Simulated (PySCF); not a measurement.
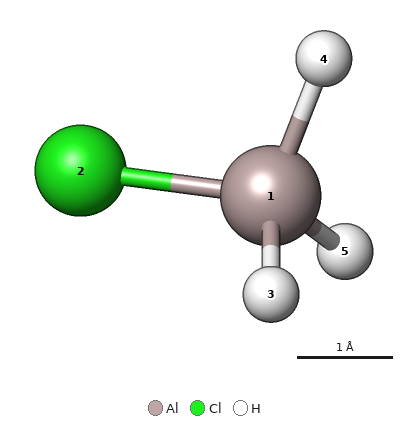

Figure 1. The structure (ball-and-stick view, seen at a tilt; atoms are numbered from 1 in the order of the input). Sticks mark near contacts.

## Polarizability calculation of AlH3Cl (charge −1)

AlH3Cl, charge −1, SMILES [AlH3-][Cl], computed with HF/def2-TZVP, RHF (PySCF 2.14.0).

The geometry comes from this level: GFN2-xTB.

**Input file (run.py)**
```python
import numpy
from pyscf import gto, scf
from pyscf.prop.polarizability import rhf

mol = gto.M(
    atom='''
Al     0.109160    -0.000440    -0.082500
Cl    -1.562720    -0.002110     1.184250
H      0.226090     1.478490    -0.704190
H     -0.160190    -1.106410    -1.218300
H      1.387660    -0.369540     0.820730
''',
    max_memory=40,
    verbose=4,
    spin=0,
    charge=-1,
    basis='def2-tzvp',
)

myscf = scf.RHF(mol)
myscf.direct_scf_tol = 1e-10
myscf.conv_tol = 1e-08
myscf.max_cycle = 60
myscf.kernel()

e_final = myscf.e_tot
print('E(%s) = %.9f' % ('HF', e_final))
pol = rhf.Polarizability(myscf)
alpha = pol.polarizability()
print('isotropic polarizability %.4f bohr^3' % (numpy.trace(alpha) / 3))
alpha_w = pol.polarizability_with_freq(freq=0.0774)
beta = pol.hyper_polarizability()
```

Hardware: 1 thread of Arm Neoverse V2, 24 GiB of memory available, shared host.

Launch command:
```bash
OMP_NUM_THREADS=1 python run.py
```

**What the program printed**
```
PySCF version 2.14.0

[INPUT] num. atoms = 5
[INPUT] num. electrons = 34
[INPUT] charge = -1
[INPUT] spin (= nelec alpha-beta = 2S) = 0
[INPUT] symmetry False subgroup None
[INPUT] Mole.unit = angstrom
[INPUT] Symbol           X                Y                Z      unit          X                Y                Z       unit  Magmom
[INPUT]  1 Al     0.109160000000  -0.000440000000  -0.082500000000 AA    0.206282503758  -0.000831479495  -0.155902405277 Bohr   0.0
[INPUT]  2 Cl    -1.562720000000  -0.002110000000   1.184250000000 AA   -2.953112809380  -0.003987322123   2.237908163016 Bohr   0.0
[INPUT]  3 H      0.226090000000   1.478490000000  -0.704190000000 AA    0.427248179503   2.793941177908  -1.330726239657 Bohr   0.0
[INPUT]  4 H     -0.160190000000  -1.106410000000  -1.218300000000 AA   -0.302715227894  -2.090811881480  -2.302253337558 Bohr   0.0
[INPUT]  5 H      1.387660000000  -0.369540000000   0.820730000000 AA    2.622297354014  -0.698329392072   1.550954922214 Bohr   0.0

nuclear repulsion = 78.1966898198497
number of shells = 38
number of NR pGTOs = 150
number of NR cGTOs = 92
basis = def2-tzvp
ecp = {}

******** <class 'pyscf.scf.hf.RHF'> ********
method = RHF
initial guess = minao
damping factor = 0
level_shift factor = 0
DIIS = <class 'pyscf.scf.diis.CDIIS'>
diis_start_cycle = 1
diis_space = 8
diis_damp = 0
SCF conv_tol = 1e-08
SCF conv_tol_grad = None
SCF max_cycles = 60
direct_scf = True
direct_scf_tol = 1e-10
Set gradient conv threshold to 0.0001
Initial guess from minao.
init E= -702.93082877102
  HOMO = -0.311490274184555  LUMO = 0.0810006363006615  gap/eV = 10.68022
cycle= 1 E= -703.250591430691  delta_E= -0.32  |g|= 0.241  |ddm|= 1.46
  HOMO = -0.182794663298821  LUMO = 0.296366841890318  gap/eV = 13.03865
cycle= 2 E= -703.273467334109  delta_E= -0.0229  |g|= 0.085  |ddm|= 0.421
  HOMO = -0.198191577866706  LUMO = 0.293021090136513  gap/eV = 13.36658
cycle= 3 E= -703.275325005679  delta_E= -0.00186  |g|= 0.0229  |ddm|= 0.101
  HOMO = -0.201594324578559  LUMO = 0.292225473351682  gap/eV = 13.43752
cycle= 4 E= -703.275532512176  delta_E= -0.000208  |g|= 0.00367  |ddm|= 0.0385
  HOMO = -0.201305455656404  LUMO = 0.292449751769361  gap/eV = 13.43576
cycle= 5 E= -703.275540865238  delta_E= -8.35e-06  |g|= 0.00083  |ddm|= 0.00785
  HOMO = -0.201281549586628  LUMO = 0.29245681180711  gap/eV = 13.43531
cycle= 6 E= -703.275541390768  delta_E= -5.26e-07  |g|= 0.000263  |ddm|= 0.00159
  HOMO = -0.201262382874914  LUMO = 0.292466761654602  gap/eV = 13.43505
cycle= 7 E= -703.275541438055  delta_E= -4.73e-08  |g|= 7.45e-05  |ddm|= 0.000427
  HOMO = -0.201276808263193  LUMO = 0.292459150245669  gap/eV = 13.43524
cycle= 8 E= -703.275541442142  delta_E= -4.09e-09  |g|= 1.17e-05  |ddm|= 0.000141
  HOMO = -0.201275430624354  LUMO = 0.292459792514364  gap/eV = 13.43522
Extra cycle  E= -703.275541442292  delta_E= -1.5e-10  |g|= 4.68e-06  |ddm|= 1.36e-05
converged SCF energy = -703.275541442292
E(HF) = -703.275541442
Isotropic polarizability 43.6126211272
Polarizability anisotropy 2.97505388671
isotropic polarizability 43.6126 bohr^3
```

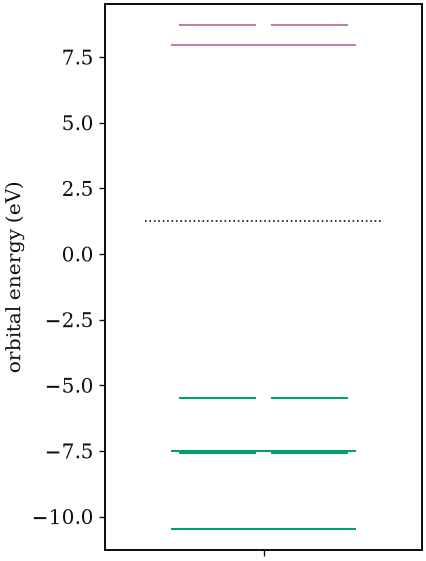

Figure 2. Orbital energies near the frontier; the dotted line parts filled from empty levels, and levels within 0.02 eV of each other stand side by side. Highest filled −5.48 eV, lowest empty 7.96 eV, 13.44 eV apart.

**Results in brief**

```tsv
quantity	value
outcome	converged
total energy	−703.275541 hartree
basis functions	92
HOMO	−5.48 eV
LUMO	7.96 eV
wall time	2.4 min
peak memory	0.12 GiB
```
